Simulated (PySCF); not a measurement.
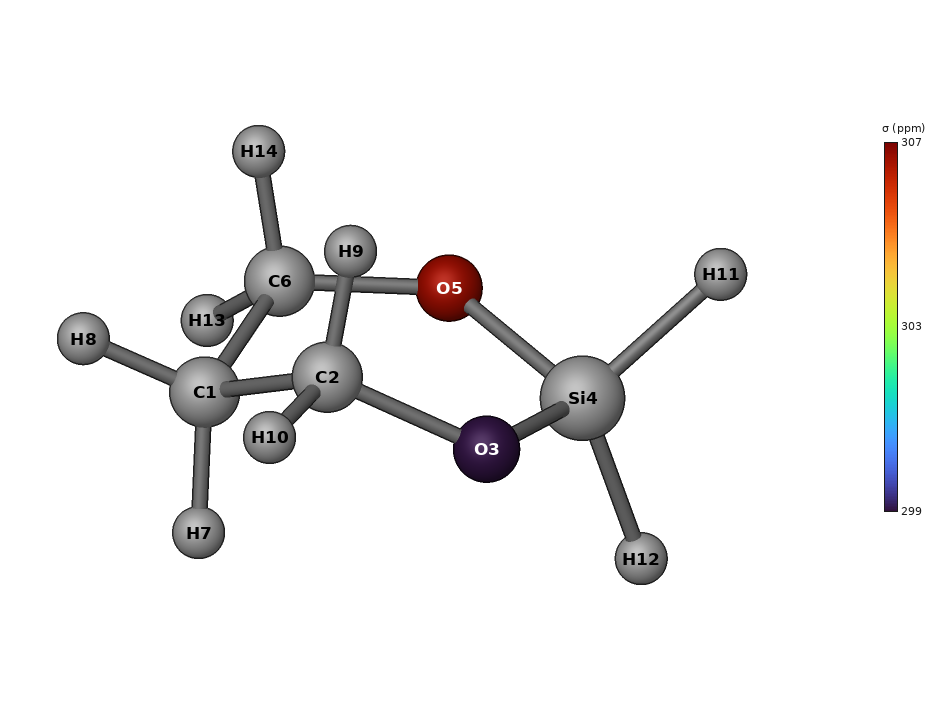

Atoms are coloured by their isotropic NMR shieldings (O only, the others grey). Geometry: a frame of a GFN2-xTB molecular-dynamics simulation, not a minimum. Properties computed with GIAO PBE0/pcSseg-1 NMR shielding, non-relativistic, gas phase (PySCF 2.14.0).

List the isotropic NMR shieldings of the O atoms.

| atom | σ (ppm) |
| --- | --- |
| O3 | 299.1 |
| O5 | 306.7 |

The PBE0/pcSseg-1 NMR shielding run behind this (14 atoms in its input) needed 27 s of wall time on one thread of Intel Xeon Platinum 8259CL, with a peak memory of 0.72 GiB. The host was shared, so the time is rough.
